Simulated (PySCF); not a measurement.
# HfBr2: singlet, from a bent start

Where does singlet HfBr2 go from a bent start, is the end point a minimum, and what are its modes, charges and moments?

Program: PySCF 2.14.0. Level of theory: PBE0, basis Hf def2-SVP with ECP60, Br def2-SVP, scalar-relativistic core potentials, no spin–orbit coupling, density fitting. These are calculated values, not measurements.

## 1. The starting structure

3 atoms, charge 0, spin multiplicity 1.

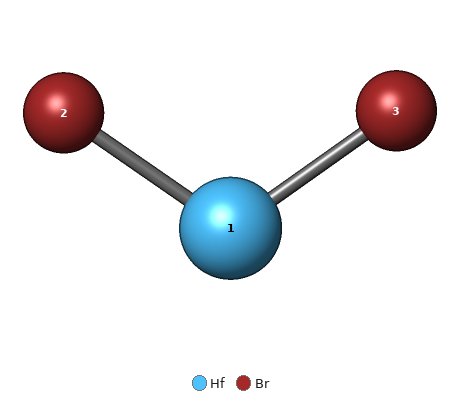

As it starts; hafnium blue, bromine red; atoms are numbered from 1 in the order of the file.

```xyz
3
charge 0 multiplicity 1
Hf    0.0000    0.0000    0.0000
Br    2.1789    0.0000    1.5257
Br   -2.1789    0.0000    1.5257
```

## 2. First SCF at the start

One driver script runs all steps and calls PySCF; scf.py shows how it sets up the SCF of each step. The optimiser is the driver's own. After this first run the driver tries any further starts and a stability analysis.

Contents of scf.py:

```python
from pyscf import gto, scf, dft
mol = gto.M(atom='''
Hf     0.000000     0.000000     0.000000
Br     2.178900     0.000000     1.525700
Br    -2.178900     0.000000     1.525700''',
    basis={'Hf': 'def2-SVP', 'Br': 'def2-SVP'},
    ecp={'Hf': 'def2-SVP'},
    charge=0, spin=0)
mf = dft.RKS(mol, xc='PBE0')
mf.grids.atom_grid = (50, 194)
aux = {'Hf': 'def2-universal-JKFIT', 'Br': 'def2-universal-JKFIT'}
mf = mf.density_fit(auxbasis=aux)
mf.conv_tol = 1e-08
mf.diis_space = 10
mf.max_cycle = 60
mf.init_guess = 'minao'
mf.verbose = 4
mf.kernel()
```

Started as:

```sh
> OMP_NUM_THREADS=2 python axn.py task.json out
```

Output:

```text
init E= -5180.48005351911
  HOMO = -0.371424521826695  LUMO = -0.349078131746229  gap/eV = 0.60808
cycle= 1 E= -5194.95304377718  delta_E= -14.5  |g|= 0.707  |ddm|= 7.22
  HOMO = -0.0743166238740878  LUMO = 0.0188324953317844  gap/eV = 2.53472
cycle= 2 E= -5194.74773892267  delta_E= 0.205  |g|= 0.958  |ddm|= 3.31
  HOMO = -0.202357783768101  LUMO = -0.123004463199717  gap/eV = 2.15931
cycle= 3 E= -5195.12742813003  delta_E= -0.38  |g|= 0.104  |ddm|= 2.29
  HOMO = -0.215986909848283  LUMO = -0.128734566479963  gap/eV = 2.37426
cycle= 4 E= -5195.13075585059  delta_E= -0.00333  |g|= 0.0451  |ddm|= 0.259
  HOMO = -0.214294802075878  LUMO = -0.121852774202967  gap/eV = 2.51548
cycle= 5 E= -5195.13120017386  delta_E= -0.000444  |g|= 0.0128  |ddm|= 0.0958
  HOMO = -0.21483544113961  LUMO = -0.1210011879038  gap/eV = 2.55336
cycle= 6 E= -5195.13131237059  delta_E= -0.000112  |g|= 0.00434  |ddm|= 0.0453
  HOMO = -0.215643147825578  LUMO = -0.120925045883061  gap/eV = 2.57741
cycle= 7 E= -5195.13135357655  delta_E= -4.12e-05  |g|= 0.00257  |ddm|= 0.0475
  HOMO = -0.215579467170638  LUMO = -0.120617574725314  gap/eV = 2.58404
cycle= 8 E= -5195.13135870206  delta_E= -5.13e-06  |g|= 0.000885  |ddm|= 0.0142
  HOMO = -0.215514500006185  LUMO = -0.120571092882099  gap/eV = 2.58354
cycle= 9 E= -5195.13135904653  delta_E= -3.44e-07  |g|= 0.000263  |ddm|= 0.00333
  HOMO = -0.215492169364334  LUMO = -0.120523916482195  gap/eV = 2.58422
cycle= 10 E= -5195.13135909762  delta_E= -5.11e-08  |g|= 6.51e-05  |ddm|= 0.00156
  HOMO = -0.215488205730924  LUMO = -0.12051965488203  gap/eV = 2.58423
cycle= 11 E= -5195.13135909928  delta_E= -1.67e-09  |g|= 8.34e-06  |ddm|= 0.000253
  HOMO = -0.215488540950265  LUMO = -0.120520461565003  gap/eV = 2.58421
Extra cycle  E= -5195.13135909931  delta_E= -2.36e-11  |g|= 1.11e-05  |ddm|= 4.52e-05
converged SCF energy = -5195.13135909931
```

This step, with its further starts and checks, ran for 18 s (2 threads of Intel Xeon at 2.70GHz, shared host).

The starts that the driver tried:

| start | energy (Eh) |
| --- | --- |
| the minimal-basis guess | -5195.131359 |
| a thermally smeared density | -5195.131359 |
| a smeared PBE density | -5195.131359 |

The test of internal stability and the other starts found no lower closed-shell solution.

## 3. Relaxing the singlet from the bent start

The program finds C2v symmetry in the start, which this walk keeps.

scf.py: that of step 2 with these lines changed.

```diff
@@ -3,3 +3,3 @@
-Hf     0.000000     0.000000     0.000000
-Br     2.178900     0.000000     1.525700
-Br    -2.178900     0.000000     1.525700''',
+Hf     0.000000     0.000000    -0.712917
+Br     2.178900     0.000000     0.812783
+Br    -2.178900     0.000000     0.812783''',
@@ -16 +15,0 @@
-mf.init_guess = 'minao'
```

Steps of the walk:

| step | energy (Eh) | change (kJ/mol) | largest symmetric gradient (Eh/bohr) |
| --- | --- | --- | --- |
| 0 | -5195.131359 | 0.00 | 0.05559 |
| 1 | -5195.148181 | -44.17 | 0.03228 |
| 2 | -5195.155171 | -62.52 | 0.01121 |
| 3 | -5195.157500 | -68.63 | 0.00472 |
| 4 | -5195.159761 | -74.57 | 0.00786 |
| 5 | -5195.160211 | -75.75 | 0.00486 |
| 6 | -5195.160698 | -77.03 | 0.00119 |
| 7 | -5195.160798 | -77.29 | 0.00093 |
| 8 | -5195.160912 | -77.59 | 0.00104 |
| 9 | -5195.160953 | -77.70 | 0.00183 |
| 10 | -5195.160973 | -77.75 | 0.00047 |
| 11 | -5195.160976 | -77.76 | 0.00002 |

The walk took 72 s.

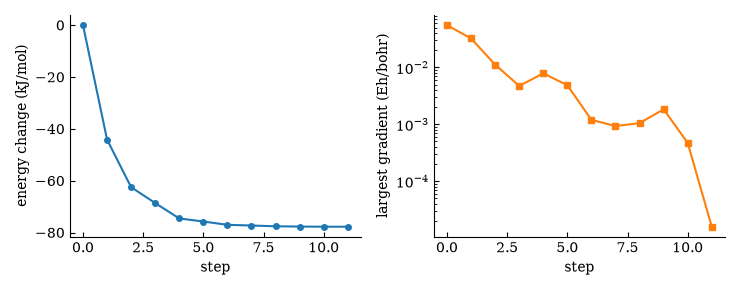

Energy and largest gradient along the walk.

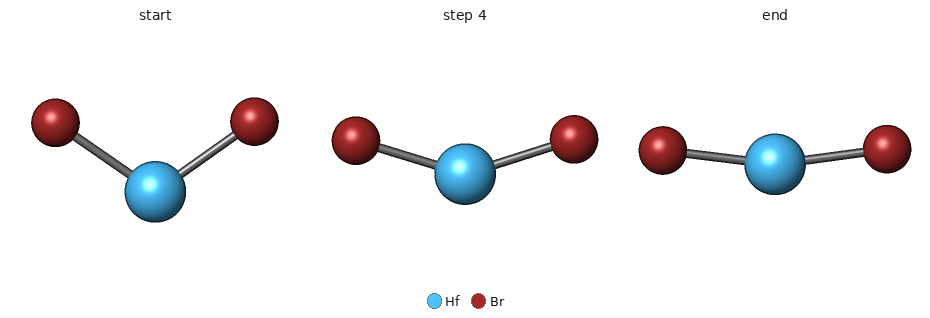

Start and end of the relaxation, with a step between.

After 11 steps and 77.8 kJ/mol it ends at C2v: Hf–Br 2.475 Å (×2); Br–Hf–Br 165.3°.

## 4. Hessian and properties

On the finer grid the gradient is checked again; gradients at displacements of ±0.02 bohr then give force constants and infrared intensities.

scf.py: that of step 3 with these lines changed.

```diff
@@ -3,3 +3,3 @@
-Hf     0.000000     0.000000    -0.712917
-Br     2.178900     0.000000     0.812783
-Br    -2.178900     0.000000     0.812783''',
+Hf     0.000000     0.000000    -0.189681
+Br     2.445490     0.000000     0.189876
+Br    -2.445490     0.000000     0.189876''',
@@ -10 +10 @@
-mf.grids.atom_grid = (50, 194)
+mf.grids.atom_grid = (75, 302)
@@ -13 +13 @@
-mf.conv_tol = 1e-08
+mf.conv_tol = 1e-10
```

This SCF starts from the last density.

Log of the central SCF (cycles and frontier levels):

```text
init E= -5195.16113720198
  HOMO = -0.223525534828261  LUMO = -0.116788043431036  gap/eV = 2.90448
cycle= 1 E= -5195.16113720196  delta_E= 1.64e-11  |g|= 9.74e-06  |ddm|= 2.63e-05
  HOMO = -0.223528650544739  LUMO = -0.11679206319836  gap/eV = 2.90445
Extra cycle  E= -5195.16113720188  delta_E= 8.19e-11  |g|= 1.71e-05  |ddm|= 4.39e-05
converged SCF energy = -5195.16113720188
```

The whole step took 91 s.

Geometry: C2v; Hf–Br 2.475 Å (×2); Br–Hf–Br 162.4°.

Modes, for the most abundant isotopes:

```csv
symmetry,ω (cm⁻¹),IR (km/mol),μ (u)
a1,29,0.7,105.03
a1,228,0.8,80.02
b2,274,71.3,106.51
```

No imaginary mode, so this is a minimum.

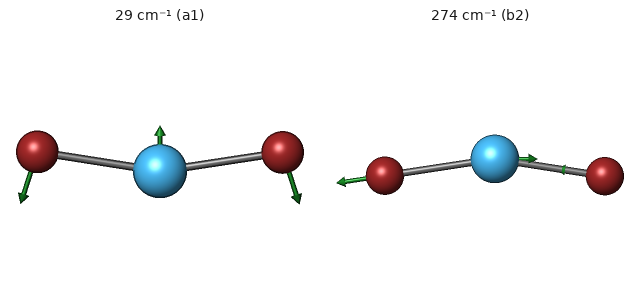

How the atoms move in 2 of the modes.

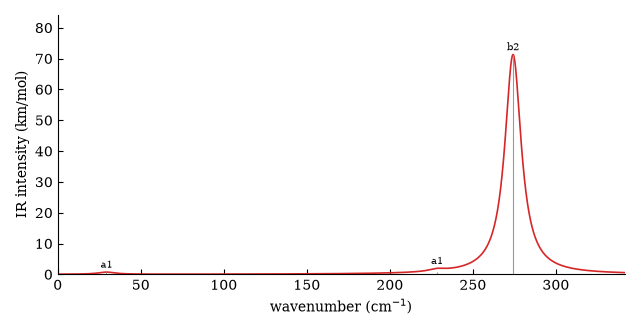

The harmonic infrared spectrum (widths in cm⁻¹). Lines are broadened to a width of 12 cm⁻¹ (Lorentzian).

Properties at this point:

```
Dipole moment                                                   : 0.48 D
Highest occupied level                                          : -6.08 eV
Lowest empty level                                              : -3.18 eV
Rotational constants                                            : 1.392, 0.01786, 0.01763 cm⁻¹
Zero-point energy                                               : 3.2 kJ/mol
Principal polarisabilities                                      : 81.4, 82.0, 112.9 bohr³
Atomisation energy without zero-point energy                    : 854 kJ/mol
Principal traceless quadrupole moments about the centre of mass : -6.87, 3.28, 3.59 D Å
Entropy at 298.15 K and 1 bar                                   : 330.7 J/(mol K)
Heat capacity Cp at 298.15 K                                    : 56.3 J/(mol K)
Enthalpy at 298.15 K above 0 K                                  : 14.77 kJ/mol
Rotational symmetry number                                      : 2
```

Populations by atom (charges in e):

```tsv
atom	Mulliken	Löwdin	polar tensor	Mayer order to Hf1
Hf1	0.51	-0.27	1.01	–
Br2,3	-0.26	0.13	-0.50	1.24
```

Mulliken populations on Hf1 (outside its core potential): s 3.48, p 6.22, d 1.74, f 0.05.

## 5. The broken-symmetry singlet

A stability analysis found the closed shell of the lowest minimum unstable towards spin polarisation, so the unrestricted solution is followed.

The program finds C2v symmetry in the start, which may break. Threshold on the gradient: 0.0003 Eh/bohr, with a further test on the energy change.

scf.py: that of step 4 with these lines changed.

```diff
@@ -3,3 +3,3 @@
-Hf     0.000000     0.000000    -0.189681
-Br     2.445490     0.000000     0.189876
-Br    -2.445490     0.000000     0.189876''',
+Hf     0.000000     0.000000    -0.177357
+Br     2.445490     0.000000     0.202201
+Br    -2.445490     0.000000     0.202201''',
@@ -9,2 +9,2 @@
-mf = dft.RKS(mol, xc='PBE0')
-mf.grids.atom_grid = (75, 302)
+mf = dft.UKS(mol, xc='PBE0')
+mf.grids.atom_grid = (50, 194)
@@ -13 +13 @@
-mf.conv_tol = 1e-10
+mf.conv_tol = 1e-08
```

The optimiser's trace:

| step | energy (Eh) | change (kJ/mol) | largest gradient (Eh/bohr) |
| --- | --- | --- | --- |
| 0 | -5195.167711 | 0.00 | 0.00441 |
| 1 | -5195.167829 | -0.31 | 0.00151 |
| 2 | -5195.167851 | -0.37 | 0.00045 |
| 3 | -5195.167855 | -0.38 | 0.00050 |
| 4 | -5195.167877 | -0.44 | 0.00099 |
| 5 | -5195.167887 | -0.46 | 0.00085 |
| 6 | -5195.167896 | -0.49 | 0.00015 |
| 7 | -5195.167897 | -0.49 | 0.00001 |

The walk took 64 s.

Geometry (Å) and forces (eV/Å) at some steps:

```
step 0
Hf   0.000   0.000  -0.177   0.000  -0.001  -0.052
Br   2.445   0.000   0.202   0.227   0.001   0.026
Br  -2.445   0.000   0.202  -0.227   0.001   0.026
step 1
Hf   0.000   0.000  -0.177   0.000  -0.001  -0.002
Br   2.456   0.000   0.202   0.078   0.001   0.001
Br  -2.456   0.000   0.202  -0.078   0.001   0.001
step 4
Hf   0.000   0.000  -0.141   0.000  -0.001   0.027
Br   2.474   0.000   0.184  -0.051   0.001  -0.013
Br  -2.474   0.000   0.184   0.051   0.001  -0.013
step 7
Hf   0.000   0.000  -0.108   0.000  -0.001   0.000
Br   2.477   0.000   0.167   0.000   0.000   0.000
Br  -2.477   0.000   0.167   0.000   0.000   0.000
```

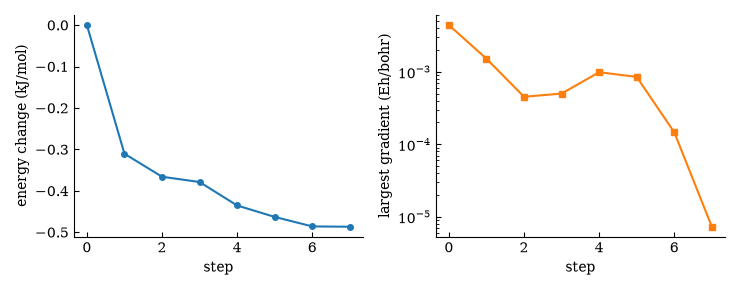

How energy and gradient fall.

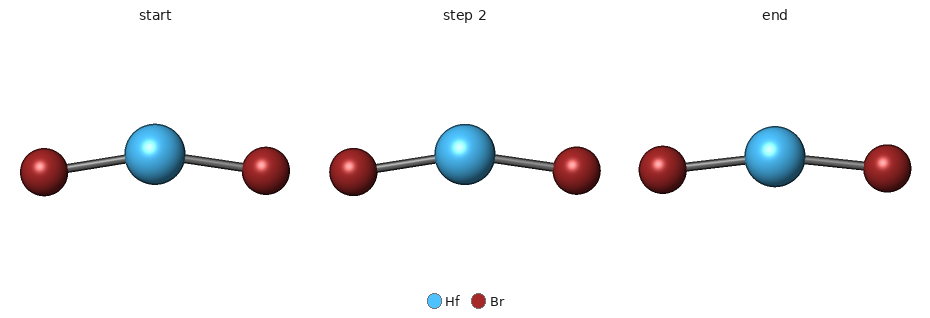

The geometry along the walk, at one scale.

It settles in C2v symmetry, 0.5 kJ/mol below the start, after 7 steps: Hf–Br 2.492 Å (×2); Br–Hf–Br 167.3°.

## 6. Hessian and properties

The point was taken to the finer grid, but the Hessian ran out of time, so its nature is unknown.

## 7. What came out

```
                            quantity                                                            value
                             minimum  singlet, C2v (closed shell, unstable towards spin polarisation)
                            geometry                              Hf–Br 2.475 Å (×2); Br–Hf–Br 162.4°
                  wavenumbers (cm⁻¹)                                      29 (a1), 228 (a1), 274 (b2)
                       dipole moment                                                           0.48 D
highest occupied, lowest empty level                                                  -6.08, -3.18 eV
          polar-tensor charge of Hf1                                                          +1.01 e
                   zero-point energy                                                       3.2 kJ/mol
```

The bent start keeps its C2v symmetry and ends in a minimum. In the infrared the band at 274 cm⁻¹ (b2, stretch) leads. Other starts or spin states, not run here, may lie lower. Spin polarisation would lower this closed shell, so its numbers describe a constrained state. With an element this heavy the missing spin–orbit coupling can shift these numbers.

The search up to here ran for 5.8 min (2 threads of Intel Xeon at 2.70GHz, shared host).
